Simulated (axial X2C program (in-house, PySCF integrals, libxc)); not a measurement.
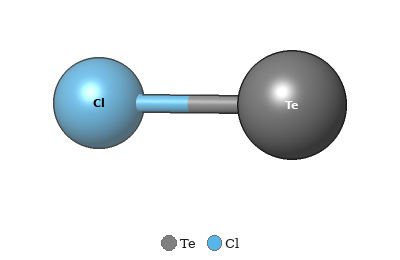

The molecule at the reference distance of 2.236 Å.

# TeCl⁺: relativistic diatomic calculation

TeCl⁺, single determinant with Ω = 2 (not the lowest found). The distance is the PBE0 minimum at charge 1. Computed at this level: expectation values, HF and Kohn-Sham, two-component X2C with atomic mean-field Coulomb and Gaunt terms, Te dyall-cv3z, Cl dyall-av3z (cores contracted) (axial X2C program (in-house, PySCF integrals, libxc)).

### Input file
```
{"zs": [52, 17], "q": 1, "bas": ["dyall-cv3z", "dyall-av3z"], "r0": 2.35, "levels": ["PBE0", "HF", "BP86", "BHandHLYP", "LDA"], "nst": 3}
```

The line is the task of a batch: nuclear charges, charge, bases, the levels to run, a first guess of the distance and further settings. This report covers the levels named above. The log is that of the reference distance, started from orbitals converged before.

The run was one of a batch that the task file lists, launched with:
```bash
python <driver script> task.json out
```

### Log
```
two-component X2C + atomic mean field  PBE0
basis functions 186  fitting functions 938  grid points 5077
iter        total energy     max residual
   1      -7251.704877117     4.59e-06
   2      -7251.704877119     4.36e-06
   3      -7251.704877120     2.56e-06
converged
one-electron -10347.60538529  Coulomb 3095.98494867  exact exchange -50.51732181  xc functional -154.65655863  nuclear repulsion 209.20959501  atomic mean-field constant -4.12015508
```

### Expectation values by level of theory

| quantity | PBE0 | HF | BP86 | BHandHLYP | LDA |
| --- | --- | --- | --- | --- | --- |
| effective field for an electron dipole moment (GV/cm) | 4.22 | 6.32 | 3.68 | 4.90 | 3.81 |
| field gradient at the first nucleus (a.u.) | 4.83 | 3.48 | 5.32 | 4.43 | 5.39 |
| field gradient at the second nucleus (a.u.) | 2.76 | 3.34 | 2.54 | 2.99 | 2.57 |
| A∥/gI, first nucleus (MHz) | 1490 | 1560 | 1440 | 1540 | 1480 |
| A∥/gI, second nucleus (MHz) | 142 | 87.7 | 161 | 125 | 167 |

Each column comes from one determinant with 2 or more unpaired spinors, which can mix states, in a basis with contracted cores. The spread over the levels shows only part of the uncertainty.

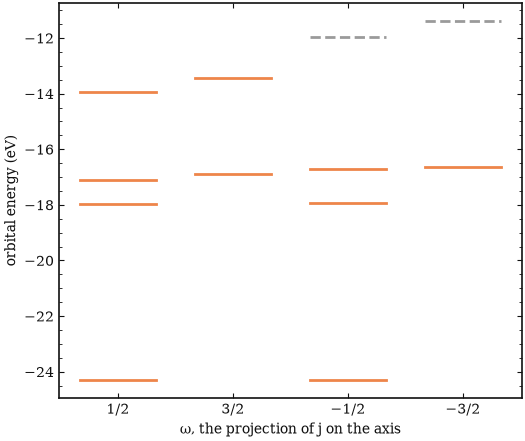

Orbital energies (PBE0) near the frontier at 2.24 Å, filled (solid) and empty (dashed). The highest filled spinor (3/2; 75 % Te p, 17 % Cl p) lies at −13.43 eV, the lowest empty one (−1/2; 72 % Te p, 19 % Cl p) at −11.97 eV.

### Results in brief

- outcome: converged
- hardware: 1 thread of Intel Xeon (Granite Rapids), 96 GiB of memory available, shared host
- wall time: 2.2 s
- peak memory: 0.37 GiB
